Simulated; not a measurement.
## Single-point calculation, with input and output: PdPtS4

PdPtS4 (12 atoms in the cell), computed with DFT, PBE, plane waves, PAW, no spin polarisation.

The structure was made by a generator, so it may or may not be a known phase.

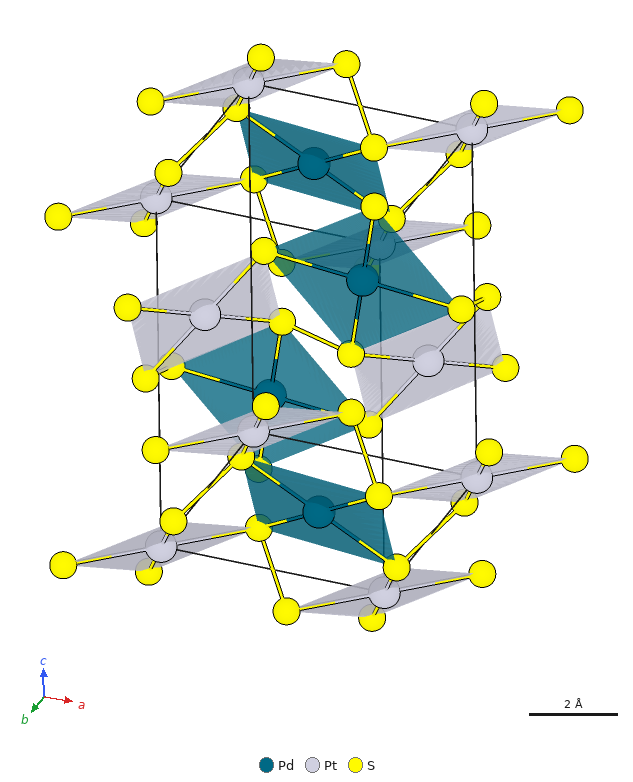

Figure 1. The structure (polyhedral view of the cell of the calculation, seen at an oblique angle; polyhedra are completed across the faces of the cell).

Key numbers

| quantity | value |
| --- | --- |
| outcome | converged |
| space group (tolerance 0.01 Å) | P2₁/c (14) |
| electrons treated | 120 |
| free energy | −46211.9252 eV |
| Fermi energy | 6.922 eV |
| gap on the k-point mesh | 0.93 eV |
| pressure | 0.01 GPa |
| largest force (length of the vector) | 0.004 eV/Å |
| hardware | 4 threads of Intel Xeon @ 2.50GHz (Skylake/Cascade Lake), 189 GiB of memory available, shared host |
| wall time | 59 s (CPU time 2.3 min) |
| peak memory | 1.3 GiB |

Notes

Settings chosen away from the usual ones: scf.occupations.width removed; scf.occupations.method set to tetrahedron (from gaussian). Spin–orbit coupling is left out, which matters for Pt.

The input
```yaml
crystal:
  lattice:
    - [5.4822071313, 0.0, -0.0076272463]
    - [0.0, 5.5722294697, 0.0]
    - [-0.1086889436, 0.0, 9.1677165966]
  atoms:
    - { symbol: Pd, position: [0.5, 0.0, 0.5] }
    - { symbol: Pd, position: [0.5, 0.5, 0.0] }
    - { symbol: Pt, position: [0.0, 0.0, 0.0] }
    - { symbol: Pt, position: [0.0, 0.5, 0.5] }
    - { symbol: S, position: [0.8936099889, 0.8862575347, 0.4305588522] }
    - { symbol: S, position: [0.6065898011, 0.1117728331, 0.9312434149] }
    - { symbol: S, position: [0.3934101989, 0.6117728331, 0.5687565851] }
    - { symbol: S, position: [0.1063900111, 0.3862575347, 0.0694411478] }
    - { symbol: S, position: [0.1063900111, 0.1137424653, 0.5694411478] }
    - { symbol: S, position: [0.3934101989, 0.8882271669, 0.0687565851] }
    - { symbol: S, position: [0.6065898011, 0.3882271669, 0.4312434149] }
    - { symbol: S, position: [0.8936099889, 0.6137424653, 0.9305588522] }
basis:
  ecutwfc: 420
kpoints:
  mp_grid: { grid: [6, 6, 4] }
hamiltonian:
  xc: pbe
scf:
  occupations: { method: tetrahedron }
output:
  forces: true
  eigenvalues: true
  stress: true
```

Command:
```bash
dft run input.yaml --threads 4 --pin off --max-ram 8192MiB --backend cpu --events-out ev --progress --plain --runs-dir out
```

Log
```
Warning: output.forces, output.stress, relax.cell or npt_langevin: where a Kohn–Sham band that disperses or a degenerate level is filled in part under the method tetrahedron, the forces or the stress that this run publishes need not agree with its energy (scf.occupations.method in the input reference, under Limitations); prefer a smearing scheme for the forces or the stress
band count auto-derived: 73 (N_el = 120.0; filled up to band 60; 72 by the electrons, moments and atoms)
Engine: dft, x86_64-unknown-linux-gnu
Pseudopotentials: kind: paw
Pseudopotential: Pd, paw, valence charge 18, recommended cutoff 420 eV (normal), Pd.paw
Pseudopotential: Pt, paw, valence charge 18, recommended cutoff 420 eV (normal), Pt.paw
Pseudopotential: S, paw, valence charge 6, recommended cutoff 420 eV (normal), S.paw
Functional definition: PBE
  parameter kappa = 0.804
  parameter beta = 0.06672455060314922
  exchange = pbe_x(kappa = kappa, mu = beta*pi^2/3)
  correlation = pbe_c(beta = beta)
Crystal: 12 atoms, lattice volume = 280.052 Å³
Basis set: ecut = 420 eV, 5451 PW (Γ), exchange–correlation on 80×80×128 points (8 copies of the dense FFT grid, shifted against one another)
Bands: 73, of which v1, the nominal top of the filled ones, is band 60 counted from 1 (59 counted from 0)
Symmetry: 4 space group operations
Space group: P21/c (ITA 14), of the structure as read, at distance tolerance 6.5e-5 Å
k-points: 56 of 144
Non-local potential: Pd, projectors of the file, l = 0: 2, l = 1: 2, l = 2: 2, l = 3: 1
Non-local potential: Pt, projectors of the file, l = 0: 3, l = 1: 2, l = 2: 2, l = 3: 1
Non-local potential: S, projectors of the file, l = 0: 2, l = 1: 2, l = 2: 2
PAW form: soft (Blöchl's): semilocal exchange-correlation on the pseudo side does not see the compensation charge
PAW one-centre angular grid: Pd, 590 points (default); XC on 64 Gauss nodes
PAW one-centre angular grid: Pt, 590 points (default); XC on 64 Gauss nodes
PAW one-centre angular grid: S, 110 points (default); XC on 64 Gauss nodes
Initial density: superposition of atomic densities (neutral atoms: chi_scale 0, normalization atom), corrected by the library's trained network
Initial wavefunctions: pseudopotential atomic-orbital guess
Functional: x = pbe(κ = 0.804, μ = 0.2195149727645171), c = pbe(β = 0.06672455060314922)
SCF iter   1: F=—  HF=-46211.927763 eV  |F-HF|=—  |Δ(HF+E_count)|=         —  Δρ=4.42e-3  dr2=3.73e-2  ethr=1.77e-3  ⟨swp⟩=6.0  Hψ=16013  notcnv=0  defer=23
preconditioner: auto → Resta (q_TF=auto, 2.369 Å⁻¹)  ε∞=7.1  [insulator: Δε(μ)=0.971 eV  Ē_g=8.442 eV  n_scr=62 (ndim 8)  ℏωp=20.8 eV  f_vac=0.148  ε∞_Penn≈7.1]
SCF iter   2: F=—  HF=-46211.924829 eV  |F-HF|=—  |Δ(HF+E_count)|=   2.93e-3  Δρ=2.27e-3  dr2=8.62e-3  ethr=3.11e-5  ⟨swp⟩=2.3  Hψ=7057  notcnv=0  defer=290
SCF iter   3: F=—  HF=-46211.925148 eV  |F-HF|=—  |Δ(HF+E_count)|=   3.19e-4  Δρ=1.16e-3  dr2=2.64e-3  ethr=7.18e-6  ⟨swp⟩=2.1  Hψ=5697  notcnv=0  defer=290
SCF iter   4: F=—  HF=-46211.925696 eV  |F-HF|=—  |Δ(HF+E_count)|=   5.48e-4  Δρ=1.94e-4  dr2=1.14e-4  ethr=2.20e-6  ⟨swp⟩=2.0  Hψ=6062  notcnv=0  defer=290
SCF iter   5: F=—  HF=-46211.925823 eV  |F-HF|=—  |Δ(HF+E_count)|=   1.27e-4  Δρ=9.84e-5  dr2=3.97e-5  ethr=9.48e-8  ⟨swp⟩=2.0  Hψ=6368  notcnv=0  defer=290
SCF iter   6: F=—  HF=-46211.925193 eV  |F-HF|=—  |Δ(HF+E_count)|=   6.29e-4  Δρ=3.39e-5  dr2=4.43e-6  ethr=3.31e-8  ⟨swp⟩=2.0  Hψ=6252  notcnv=0  defer=290
SCF iter   7: F=—  HF=-46211.925197 eV  |F-HF|=—  |Δ(HF+E_count)|=   3.32e-6  Δρ=9.16e-6  dr2=4.00e-7  ethr=3.69e-9  ⟨swp⟩=2.0  Hψ=6244  notcnv=0  defer=290
SCF iter   8: F=-46211.925197 eV  HF=-46211.925197 eV  |F-HF|=2.30e-8  |Δ(HF+E_count)|=   3.58e-7  Δρ=2.62e-6  dr2=4.16e-8  ethr=8.33e-11  ⟨swp⟩=7.1  Hψ=15868  notcnv=0
SCF 1 converged in 8 iterations: F = -46211.925197 eV  dr2 = 4.16e-8
  greatest PAW one-centre occupation: 1.000 electrons in one spin orbital (limit 2), on the Pt atom at site 3 (counted from 0), in its partial waves of l = 0
```

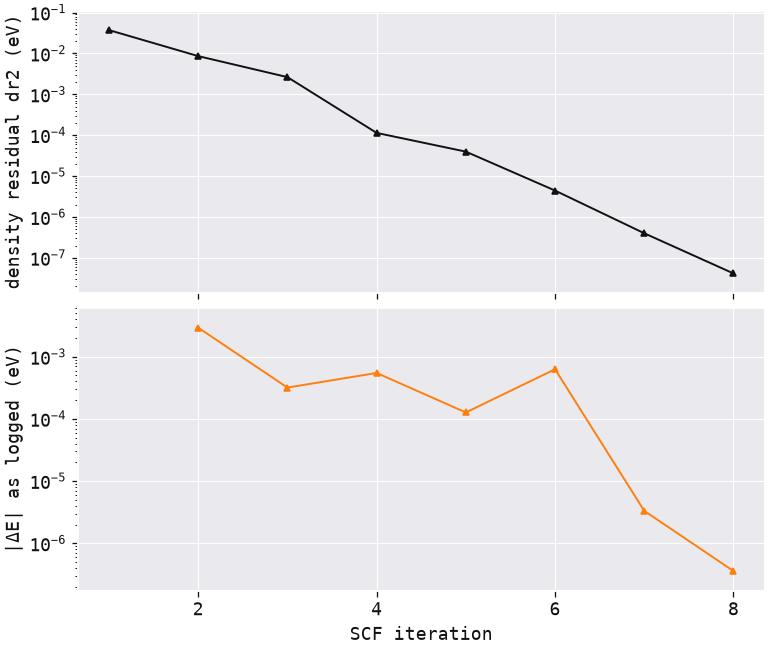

Figure 2. Convergence of the self-consistent field: density residual dr2 and size of the energy change against the SCF iteration. The residual falls at every step.

```
SCF converged after 8 iterations
Stability not checked: this state was not tested for a lower state beside it, because cold or Methfessel-Paxton smearing, or corrected tetrahedra, fill the levels in a way that the test cannot read (fill_not_monotonic; see scf.lower_state_search)
Free energy (F): -46211.925197 eV
Harris-Foulkes:  -46211.925197 eV  (|F-HF|=2.30e-8)
Internal energy: -46211.925197 eV  (E = F + TS)
E sigma→0 (E₀):  -46211.925197 eV
Fermi energy:    6.922299 eV
--- Per-component energies (eV) ---
  E_band       = -1588.231578
  E_kinetic    = 3154.984618
  E_local      = -14366.790366  (includes V_loc(G=0)·N_el)
  E_nonlocal   = 1061.071634
  E_hartree    = 5781.621847
  E_xc         = -1634.535835
  E_vxc        = -1723.873408  (∫ρ·V_xc dr)
  E_paw        = -31210.991228  (= ΣΔE_a)
  E_vpaw       = -1276.877927  (= ΣTr[D̂ρ^β])
  E_aug_tail   = 0.000799  (compensation charges beyond the density's cutoff)
  E_ewald      = -8997.286664
  E_smearing   = -0.000000  (= −TS)
  E_closure    = -0.000000  (closes the sum)
  Σ components = -46211.925197   (vs F -46211.925197, Δ=0.00e0)
--- Forces (eV/Å), atoms counted from 1 ---
  atom   1  Pd     0.00000000     0.00000000     0.00000000
  atom   2  Pd     0.00000000     0.00000000     0.00000000
  atom   3  Pt     0.00000000    -0.00000000    -0.00000000
  atom   4  Pt    -0.00000000     0.00000000     0.00000000
  atom   5  S     -0.00049536    -0.00328524    -0.00199931
  atom   6  S      0.00191783     0.00130547    -0.00185235
  atom   7  S     -0.00191783     0.00130547     0.00185235
  atom   8  S      0.00049536    -0.00328524     0.00199931
  atom   9  S      0.00049536     0.00328524     0.00199931
  atom  10  S     -0.00191783    -0.00130547     0.00185235
  atom  11  S      0.00191783    -0.00130547    -0.00185235
  atom  12  S     -0.00049536     0.00328524    -0.00199931
  max |Σ_I F_I| component: 0.00e0 eV/Å
--- Stress (GPa, compression-positive) ---
       -0.001596      -0.000000      -0.003906
       -0.000000      -0.006067       0.000000
       -0.003907       0.000000       0.039806
  P = ⅓ Tr σ = 0.0107 GPa (0.107 kbar)
--- Band table (eV; the first three rows and the last of 56) ---
  k-point 0: bands = ["-91.2219", "-91.2219", "-77.5158", "-77.5158", "-45.7916", "-45.7916", "-45.7415", "-45.7415", "-44.8648", "-44.8648", "-43.5466", "-43.5466", "-43.5078", "-43.5078", "-42.7042", "-42.7042", "-8.9018", "-8.8387", "-7.9696", "-7.9644", "-4.8213", "-4.7239", "-4.4291", "-4.3806", "-0.1146", "-0.0811", "0.8593", "0.8740", "1.2200", "1.2310", "1.5734", "1.6141", "2.0241", "2.0276", "2.1291", "2.1791", "3.1171", "3.2343", "3.2914", "3.3068", "3.5030", "3.6315", "3.7191", "3.7961", "3.9802", "3.9881", "4.2029", "4.2569", "4.5579", "4.5799", "4.5980", "4.6343", "5.0462", "5.4276", "5.5564", "5.6135", "6.0621", "6.0935", "6.4894", "6.9223", "8.8447", "8.8725", "8.9899", "9.0315", "9.0771", "9.1773", "10.1633", "10.4628", "11.4053", "11.4973", "11.6638", "12.4275", "12.4722"]
  k-point 1: bands = ["-91.2219", "-91.2219", "-77.5158", "-77.5158", "-45.7916", "-45.7916", "-45.7415", "-45.7415", "-44.8648", "-44.8648", "-43.5466", "-43.5466", "-43.5078", "-43.5078", "-42.7042", "-42.7042", "-8.8927", "-8.8482", "-7.9688", "-7.9652", "-4.8067", "-4.7379", "-4.4222", "-4.3879", "-0.1096", "-0.0859", "0.8588", "0.8692", "1.2211", "1.2289", "1.5720", "1.5994", "2.0416", "2.0548", "2.1189", "2.1686", "3.1440", "3.2287", "3.2738", "3.2851", "3.5356", "3.6484", "3.6841", "3.7615", "3.9846", "3.9887", "4.2187", "4.2538", "4.5715", "4.5898", "4.6000", "4.6286", "5.1153", "5.3934", "5.6260", "5.6634", "6.0084", "6.0296", "6.5224", "6.8308", "8.8249", "8.8523", "8.9826", "8.9988", "9.0717", "9.1340", "10.2153", "10.4301", "11.5369", "11.5433", "11.6271", "12.3510", "12.6708"]
  k-point 2: bands = ["-91.2219", "-91.2219", "-77.5158", "-77.5158", "-45.7916", "-45.7916", "-45.7415", "-45.7415", "-44.8648", "-44.8648", "-43.5466", "-43.5466", "-43.5078", "-43.5078", "-42.7042", "-42.7042", "-8.8706", "-8.8706", "-7.9670", "-7.9670", "-4.7720", "-4.7720", "-4.4052", "-4.4052", "-0.0976", "-0.0976", "0.8613", "0.8613", "1.2245", "1.2245", "1.5781", "1.5781", "2.0709", "2.0709", "2.1325", "2.1325", "3.2028", "3.2028", "3.2547", "3.2547", "3.6084", "3.6084", "3.6968", "3.6968", "3.9885", "3.9885", "4.2418", "4.2418", "4.5928", "4.5928", "4.6116", "4.6116", "5.2707", "5.2707", "5.7406", "5.7406", "5.9248", "5.9248", "6.6483", "6.6483", "8.8157", "8.8157", "8.9775", "8.9775", "9.0767", "9.0767", "10.3307", "10.3307", "11.5894", "11.5894", "11.9088", "11.9088", "12.6857"]
  k-point 55: bands = ["-91.2219", "-91.2219", "-77.5158", "-77.5158", "-45.7916", "-45.7916", "-45.7416", "-45.7416", "-44.8648", "-44.8648", "-43.5466", "-43.5466", "-43.5078", "-43.5078", "-42.7042", "-42.7042", "-8.0693", "-8.0693", "-8.0646", "-8.0646", "-5.5269", "-5.5269", "-5.3342", "-5.3342", "0.0211", "0.0211", "0.0782", "0.0782", "1.7442", "1.7442", "1.7665", "1.7665", "1.8116", "1.8116", "1.8726", "1.8726", "3.6611", "3.6611", "3.7934", "3.7934", "4.5557", "4.5557", "4.5843", "4.5843", "4.7755", "4.7755", "4.8818", "4.8818", "4.9224", "4.9224", "4.9531", "4.9531", "5.3533", "5.3533", "5.5630", "5.5630", "5.5874", "5.5874", "5.6516", "5.6516", "7.8629", "7.8629", "8.5742", "8.5742", "10.0341", "10.0341", "10.1244", "10.1244", "11.3677", "11.3677", "11.5094", "11.5094", "12.5020"]
```
